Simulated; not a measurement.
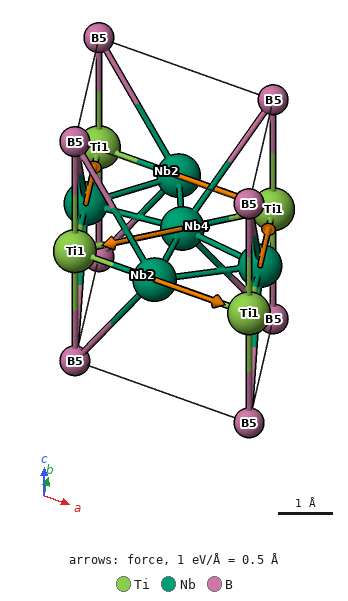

Starting geometry of solid TiNb3B (a generated structure, set up in P-62m) (coarse preliminary run) with the computed forces as orange arrows. Style: ball-and-stick. Shown: the cell of the calculation, from a free direction.

Theory: DFT PBE, scalar-relativistic, plane waves, PAW. Settings: plane-wave cutoff 420 eV; k-point mesh 6 × 6 × 4; occupations gaussian; smearing width 0.1 eV; no spin polarisation; cell and atoms relaxed; force threshold 0.04 eV/Å; at most 70 steps.

Q: What follows when this structure is relaxed?

A: It isn't relaxed: the largest force vector, on Nb atoms, is 3.35 eV/Å. The atoms end up moving mostly along the starting forces (cosine between the two patterns 1.00). The largest moves relative to the cell, 0.14 Å, are those of Nb atoms. B and Ti stay in place. The drawn cell changes as follows: a = b 4.079 → 5.421 Å (+32.9 %), c 4.719 → 4.088 Å (−13.4 %); the volume changes by +52.9 %. Near-neighbour distances that change, for instance: Nb–Nb 3.234 → 4.534 Å, Nb–Ti 1.867 → 2.618 Å, Nb–Nb 2.062 → 2.715 Å, Nb–Ti 2.212 → 2.803 Å. Bond angles that change, for instance: Nb–Nb–Nb 103.3° → 113.2°, Nb–Nb–Nb 163.3° → 173.2°, Nb–Nb–Nb 136.7° → 126.8°. The space group stays P-62m (No. 189). Over 17 accepted moves (20 points after the start) the energy falls by 5381 meV per atom. The largest force component goes from 3.3 to 0.0044 eV/Å. The pressure goes from 191.79 to −0.02 GPa. The line search rejected the trial step at point 9 of the run, counted from 0. At 2 points the geometry stayed and the basis and grid were re-selected for the new cell (energy shift of 119 meV per atom at most each time).

Timing: the PBE cell relaxation behind this (5 atoms in its input) took 81 s on one thread of AMD EPYC 7R43 (Zen 3), with a peak memory of 0.45 GiB. Launch command: `dft run input.yaml --threads 1 --pin off --max-ram 2560MiB --backend cpu --events-out ev --progress --plain --runs-dir out`. The host was shared, so the time is rough. The program was a development build.
